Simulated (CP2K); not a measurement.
# BBrF2 (SMILES FB(F)Br): PBE/DZVP-MOLOPT-SR-GTH (core potential)

Aim: the vertical singlet–triplet gap of BBrF2 at PBE/DZVP-MOLOPT-SR-GTH (core potential), from 2 runs. 

Program for the calculation: CP2K 2026.2.

7 further runs of the same task are left out: 7 that didn't finish.

## (1) Starting point

BBrF2 has 4 atoms, charge 0, and is taken as a singlet. SMILES: `FB(F)Br`. The shape is that of a PBE0-D4/def2-TZVP optimisation.

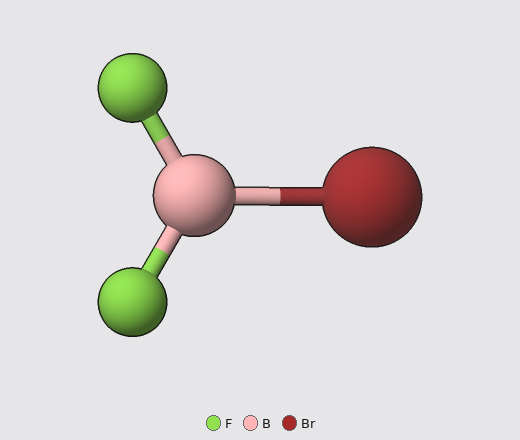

Viewed from a chosen angle; fluorine green, boron pink, bromine red.

## (2) A single-point energy at PBE/DZVP-MOLOPT-SR-GTH (core potential)

The input, job.inp:

```
&GLOBAL
   PROJECT job
   RUN_TYPE ENERGY
   PRINT_LEVEL MEDIUM
&END GLOBAL

&FORCE_EVAL
   METHOD Quickstep
   &DFT
      BASIS_SET_FILE_NAME BASIS_MOLOPT
      POTENTIAL_FILE_NAME GTH_POTENTIALS
      CHARGE 0
      MULTIPLICITY 1
      &QS
         METHOD GPW
         EPS_DEFAULT 1.0E-10
      &END QS
      &MGRID
         CUTOFF 400
         REL_CUTOFF 50
         NGRIDS 4
      &END MGRID
      &POISSON
         PERIODIC NONE
         POISSON_SOLVER MULTIPOLE
      &END POISSON
      &SCF
         SCF_GUESS ATOMIC
         EPS_SCF 1.0E-06
         MAX_SCF 150
         ADDED_MOS 10
         &DIAGONALIZATION
            ALGORITHM STANDARD
         &END DIAGONALIZATION
         &MIXING
            METHOD BROYDEN_MIXING
            ALPHA 0.3
            NBUFFER 8
         &END MIXING
      &END SCF
      &XC
         &XC_FUNCTIONAL PBE
         &END XC_FUNCTIONAL
      &END XC
      &PRINT
         &MOMENTS
            PERIODIC F
            REFERENCE COM
            MAX_MOMENT 1
         &END MOMENTS
         &MO ON
            ENERGIES T
            OCCUPATION_NUMBERS T
            NDIGITS 6
            &EACH
               QS_SCF 0
            &END EACH
            ADD_LAST NUMERIC
         &END MO
         &HIRSHFELD OFF
         &END HIRSHFELD
      &END PRINT
   &END DFT
   &SUBSYS
      &CELL
         ABC [angstrom] 9.8 9.1 7.4
         PERIODIC NONE
      &END CELL
      &COORD
         F     -0.215650    -1.366490    -0.109870
         B     -0.127940    -0.063330    -0.022770
         F     -1.212420     0.659630    -0.144250
         Br     1.556010     0.770190     0.276890
      &END COORD
      &TOPOLOGY
         &CENTER_COORDINATES
         &END CENTER_COORDINATES
      &END TOPOLOGY
      &KIND F
         BASIS_SET DZVP-MOLOPT-SR-GTH-q7
         POTENTIAL GTH-PBE-q7
      &END KIND
      &KIND B
         BASIS_SET DZVP-MOLOPT-SR-GTH-q3
         POTENTIAL GTH-PBE-q3
      &END KIND
      &KIND Br
         BASIS_SET DZVP-MOLOPT-SR-GTH-q7
         POTENTIAL GTH-PBE-q7
      &END KIND
   &END SUBSYS
&END FORCE_EVAL
```

Started as:

```sh
$ OMP_NUM_THREADS=1 cp2k.psmp -i job.inp -o job.out
```

The program printed:

```text
CP2K| version string:                                       CP2K version 2026.2
[...]
 GLOBAL| Method name                                                        CP2K
[...]
 GLOBAL| Run type                                                         ENERGY
[...]
 DFT| Spin restricted Kohn-Sham (RKS) calculation                            RKS
 DFT| Multiplicity                                                             1
[...]
 DFT| Charge                                                                   0
[...]
 FUNCTIONAL| PBE:
 QS| Method:                                                                 GPW
[...]
 QS| Density cutoff [a.u.]:                                                200.0
[...]
 QS| Relative density cutoff [a.u.]:                                        25.0
[...]
                             - Atoms:                                          4
[...]
                             - Spherical basis functions:                     52
[...]
 Number of electrons:                                                         24
[...]
     1 NoMix/Diag. 0.30E+00    0.8     1.55886125       -64.8031494764 -6.48E+01
[...]
    17 Broy./Diag. 0.30E+00    0.9     0.00000019       -64.8611630232  6.85E-06
  *** SCF run converged in    17 steps ***
[...]
  Overlap energy of the core charge distribution:               0.00000274737709
  Self energy of the core charge distribution:               -162.32959402226078
  Core Hamiltonian energy:                                     44.54000020533270
  Hartree energy:                                              65.95617148089696
  Exchange-correlation energy:                                -13.02774343451776
  Total energy:                                               -64.86116302317180
[...]
                     Mulliken Population Analysis
 #  Atom  Element  Kind  Atomic population                           Net charge
       1     F        1          7.151193                             -0.151193
       2     B        2          2.551545                              0.448455
       3     F        1          7.152304                             -0.152304
       4     Br       3          7.144958                             -0.144958
 # Total charge                             24.000000                 -0.000000
[...]
  Dipole moment [Debye]
    X=  0.2537403E+00 Y=  0.1202795E+00 Z=  0.4189845E-01  Total=      0.2839134
 ENERGY| Total FORCE_EVAL ( QS ) energy [hartree]            -64.861163023171798
[...]
```

It took 17 s on 1 thread of Arm Neoverse V1, shared host; peak memory 0.99 GiB.

## (3) The triplet

The input, job.inp:

```
&GLOBAL
 PROJECT_NAME job
 RUN_TYPE ENERGY
 PRINT_LEVEL MEDIUM
&END GLOBAL

&FORCE_EVAL
 METHOD QUICKSTEP
 &DFT
  BASIS_SET_FILE_NAME BASIS_MOLOPT
  POTENTIAL_FILE_NAME GTH_POTENTIALS
  CHARGE 0
  MULTIPLICITY 3
  UKS T
  &QS
   METHOD GPW
   EPS_DEFAULT 1.0E-10
  &END QS
  ! real-space grids
  &MGRID
   CUTOFF 400
   REL_CUTOFF 50
   NGRIDS 4
  &END MGRID
  &POISSON
   PERIODIC NONE
   POISSON_SOLVER MULTIPOLE
  &END POISSON
  ! self-consistent field
  &SCF
   SCF_GUESS ATOMIC
   EPS_SCF 1.0E-06
   MAX_SCF 40
   &OT ON
    MINIMIZER DIIS
    PRECONDITIONER FULL_ALL
   &END OT
   &OUTER_SCF
    EPS_SCF 1.0E-06
    MAX_SCF 5
   &END OUTER_SCF
  &END SCF
  &XC
   &XC_FUNCTIONAL PBE
   &END XC_FUNCTIONAL
  &END XC
  &PRINT
   &MOMENTS
    PERIODIC F
    REFERENCE COM
    MAX_MOMENT 1
   &END MOMENTS
   &MO_CUBES
    NLUMO 5
    NHOMO -1
    WRITE_CUBE F
   &END MO_CUBES
   &HIRSHFELD OFF
   &END HIRSHFELD
  &END PRINT
 &END DFT
 &SUBSYS
  ! box in angstrom
  &CELL
   ABC [angstrom] 9.8 9.1 7.4
   PERIODIC NONE
  &END CELL
  &COORD
   F      4.512555     3.481660     3.523810
   B      4.600265     4.784820     3.610910
   F      3.515785     5.507780     3.489430
   Br     6.284215     5.618340     3.910570
  &END COORD
  &KIND F
   BASIS_SET DZVP-MOLOPT-SR-GTH-q7
   POTENTIAL GTH-PBE-q7
  &END KIND
  &KIND B
   BASIS_SET DZVP-MOLOPT-SR-GTH-q3
   POTENTIAL GTH-PBE-q3
  &END KIND
  &KIND Br
   BASIS_SET DZVP-MOLOPT-SR-GTH-q7
   POTENTIAL GTH-PBE-q7
  &END KIND
 &END SUBSYS
&END FORCE_EVAL
```

Started as:

```sh
$ OMP_NUM_THREADS=1 cp2k.psmp -i job.inp -o job.out
```

The program printed:

```text
CP2K| version string:                                       CP2K version 2026.2
[...]
 GLOBAL| Method name                                                        CP2K
[...]
 GLOBAL| Run type                                                         ENERGY
[...]
 DFT| Spin unrestricted (spin-polarized) Kohn-Sham calculation               UKS
 DFT| Multiplicity                                                             3
[...]
 DFT| Charge                                                                   0
[...]
 FUNCTIONAL| PBE:
 QS| Method:                                                                 GPW
[...]
 QS| Density cutoff [a.u.]:                                                200.0
[...]
 QS| Relative density cutoff [a.u.]:                                        25.0
[...]
                             - Atoms:                                          4
[...]
                             - Spherical basis functions:                     52
[...]
 Number of electrons:                                                         13
[...]
     1 OT DIIS     0.15E+00    1.3     0.10542296       -62.5775260974 -6.26E+01
[...]
    20 OT DIIS     0.15E+00    1.3     0.00000093       -64.6113952571 -3.16E-09
  *** SCF run converged in    20 steps ***
[...]
  Overlap energy of the core charge distribution:               0.00000274737709
  Self energy of the core charge distribution:               -162.32959402226078
  Core Hamiltonian energy:                                     44.80713100963105
  Hartree energy:                                              65.94355854135914
  Exchange-correlation energy:                                -13.03249353321033
  Total energy:                                               -64.61139525710382
[...]
                     Mulliken Population Analysis
 #  Atom  Element  Kind  Atomic population (alpha,beta) Net charge  Spin moment
       1     F        1         3.638429     3.499708    -0.138136     0.138721
       2     B        2         1.923500     1.021800     0.054701     0.901700
       3     F        1         3.638533     3.499879    -0.138412     0.138654
       4     Br       3         3.799538     2.978614     0.221848     0.820925
 # Total charge and spin       13.000000    11.000000    -0.000000     2.000000
[...]
  Dipole moment [Debye]
    X=  0.2979965E+01 Y=  0.1480093E+01 Z=  0.5428969E+00  Total=      3.3712916
[...]
 HOMO - LUMO gap [eV] :    0.250843
 ENERGY| Total FORCE_EVAL ( QS ) energy [hartree]            -64.611395257103823
[...]
```

Wall time 82 s (1 thread of Arm Neoverse V1, shared host); peak memory 0.73 GiB.

## (4) Results

At PBE/DZVP-MOLOPT-SR-GTH (core potential):

| quantity | value |
| --- | --- |
| singlet: total energy | -64.86116 Eh |
| singlet: dipole moment | 0.28 D |
| singlet: HOMO energy | -7.59 eV |
| singlet: LUMO energy | -1.37 eV |
| singlet: HOMO–LUMO gap | 6.22 eV |
| triplet: total energy | -64.61140 Eh |
| triplet: dipole moment | 3.37 D |
| triplet: HOMO energy (highest over α and β) | -1.18 eV |
| triplet: ⟨S²⟩ | 2.004 |
| vertical energy of the triplet above the singlet | 6.797 eV |

In words: At this shape the triplet lies 6.80 eV (656 kJ/mol) above the singlet.
